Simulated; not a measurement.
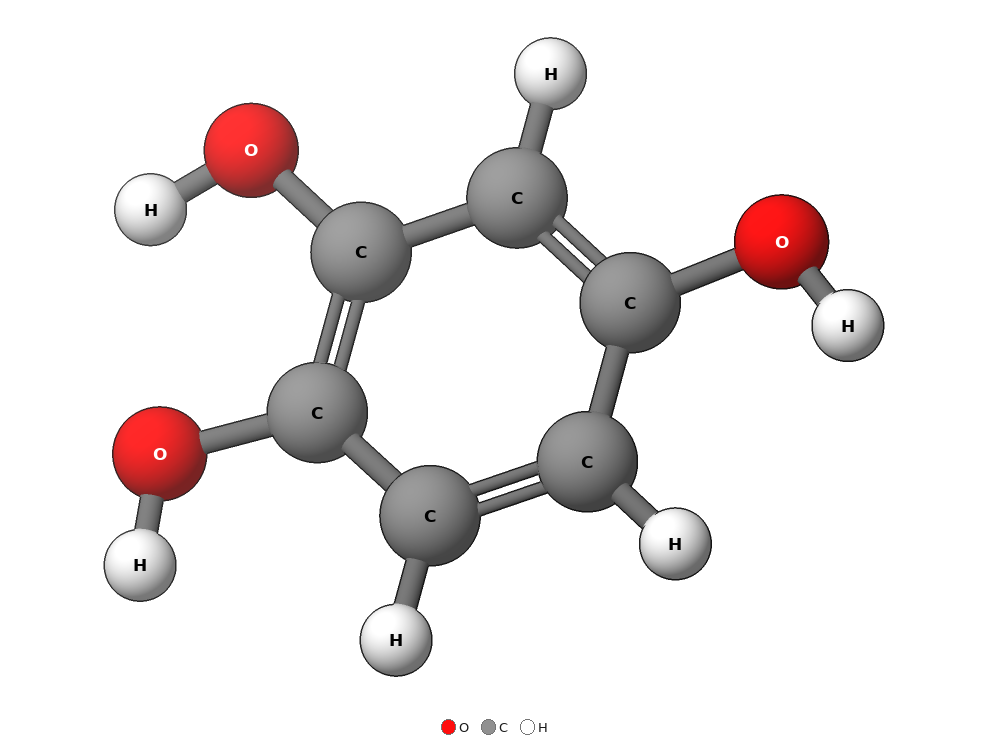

The picture shows the input geometry.

Input file:

```yaml
crystal:
  periodic: [false, false, false]
  atoms:
    - {symbol: O, position_ang: [1.831611, 1.411118, 1.766187]}
    - {symbol: C, position_ang: [1.022927, 0.752867, 0.893326]}
    - {symbol: C, position_ang: [1.420493, 0.427501, -0.394225]}
    - {symbol: C, position_ang: [0.539938, -0.247248, -1.233756]}
    - {symbol: C, position_ang: [-0.719099, -0.591945, -0.793632]}
    - {symbol: O, position_ang: [-1.657223, -1.255170, -1.540830]}
    - {symbol: C, position_ang: [-1.114671, -0.261430, 0.505551]}
    - {symbol: O, position_ang: [-2.346991, -0.595534, 0.944798]}
    - {symbol: C, position_ang: [-0.245560, 0.408409, 1.344238]}
    - {symbol: H, position_ang: [2.672844, 1.590922, 1.338626]}
    - {symbol: H, position_ang: [2.410017, 0.694789, -0.749537]}
    - {symbol: H, position_ang: [0.847887, -0.503661, -2.242998]}
    - {symbol: H, position_ang: [-1.305126, -1.441816, -2.413813]}
    - {symbol: H, position_ang: [-2.801438, -1.051485, 0.226423]}
    - {symbol: H, position_ang: [-0.555609, 0.662672, 2.349639]}
basis:
  gaussian: {orbitals: "6-31G*"}
hamiltonian: {xc: {name: BLYP}}
md: {timestep: 1 fs, n_steps: 30, ensemble: nvt_nose_hoover, temperature: 300, initial_velocities: maxwell_boltzmann, seed: 830}
```

It was started with:

```sh
dft run in.yaml --threads 2 --pin off --events-out ev --progress --plain --max-ram 32768MiB --backend cpu
```

What the program printed (its end):

```
mean field -12455.90031647 eV, -457.7458937178 hartree, gradient 2.4e-5 eV, S^2 0.000000; 0 other end points of the search recorded, 0 dependent functions left out
the calculation of the forces begins
reference -12455.90063400 eV, -457.7459053870 hartree; 33, 33 occupied and 114, 114 virtual orbitals, 1647 factors
1647 factors; their error is unknown
mean field -12455.90031647 eV, -457.7458937178 hartree, gradient 2.4e-5 eV, S^2 0.000000; 1 other end points of the search recorded, 0 dependent functions left out
the calculation of the forces begins
reference -12455.90063400 eV, -457.7459053870 hartree; 33, 33 occupied and 114, 114 virtual orbitals, 1647 factors
md step    30: t =    30.00 fs  T =   165.9 K  F+E_penalty+E_count = -12455.90031647 eV  E_kin = 0.278703 eV  conserved = -12455.62881147 eV  (55 SCF iters)
Total energy: -12455.90063400 eV, -457.7459053870 hartree
Atom 0 at     1.867869     1.502227     1.866952 Å, force     0.493446    -1.153527    -1.644744 eV/Å
Atom 1 at     1.074918     0.760838     0.894268 Å, force     0.379570     0.649666     1.480236 eV/Å
Atom 2 at     1.438921     0.446975    -0.408800 Å, force     1.300644     0.277556    -0.927810 eV/Å
Atom 3 at     0.557694    -0.254163    -1.281532 Å, force    -0.149791     0.457330     0.877401 eV/Å
Atom 4 at    -0.718776    -0.609749    -0.859699 Å, force    -1.047086    -0.115839     1.144908 eV/Å
Atom 5 at    -1.743152    -1.309239    -1.540965 Å, force     1.167652     0.013787    -0.995911 eV/Å
Atom 6 at    -1.106550    -0.260688     0.477962 Å, force    -0.797026    -0.328748    -0.074075 eV/Å
Atom 7 at    -2.404856    -0.602906     0.953659 Å, force     1.067336     0.418230    -0.425856 eV/Å
Atom 8 at    -0.199581     0.376578     1.342747 Å, force    -0.631206    -0.476706    -0.663932 eV/Å
Atom 9 at     2.848690     1.409624     1.610377 Å, force    -1.428009     0.110748     0.170292 eV/Å
Atom 10 at     2.441068     0.769448    -0.801636 Å, force    -0.769311    -0.283245     0.256348 eV/Å
Atom 11 at     0.853802    -0.421967    -2.286765 Å, force     0.437616    -0.318520    -1.118746 eV/Å
Atom 12 at    -1.366601    -1.660064    -2.403813 Å, force    -0.389668     0.400473     0.809918 eV/Å
Atom 13 at    -2.980802    -0.782484     0.166600 Å, force     0.498794    -0.061691     0.187312 eV/Å
Atom 14 at    -0.519912     0.503932     2.351214 Å, force    -0.132960     0.410485     0.924658 eV/Å
Dipole moment:     0.295008    -0.208558    -0.675077 e Å
```

The run converged.

The calculation behind this (15 atoms in its input) took 87 s on 2 threads of AMD EPYC 7R13. The host was shared with other jobs. The program was a development build.
